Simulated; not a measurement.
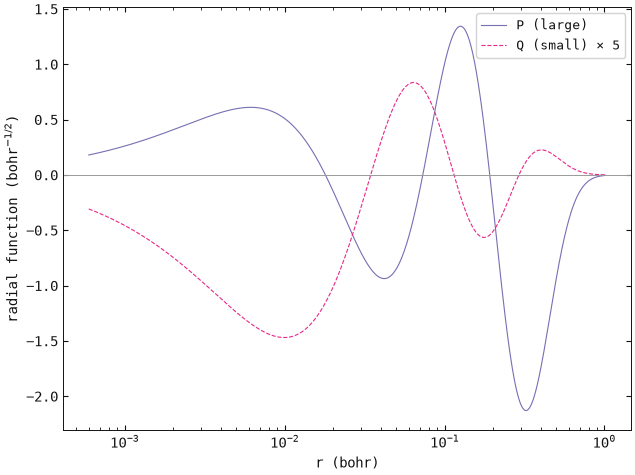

System: Po⁵⁵⁺ (Z = 84, 29 electrons), configuration [Ar] 3d10 4s1. The calculation used the in-house radial solver at this level: Dirac Kohn-Sham, BLYP, spin-unpolarised, spherical densities, finite nucleus.

The plot shows the large and small radial components of the 4s1/2 spinor.

**Read the plot.**

The spinor has κ = −1: the large component has l = 0 and 3 radial nodes (r = 0.0180, 0.0732 and 0.192 bohr), the small one has l = 1. The small component carries 0.39 % of the norm; ⟨r⟩ = 0.324 bohr and the eigenvalue is −3503 eV.

The run behind this took 0.08 s on one thread (processor not recorded).
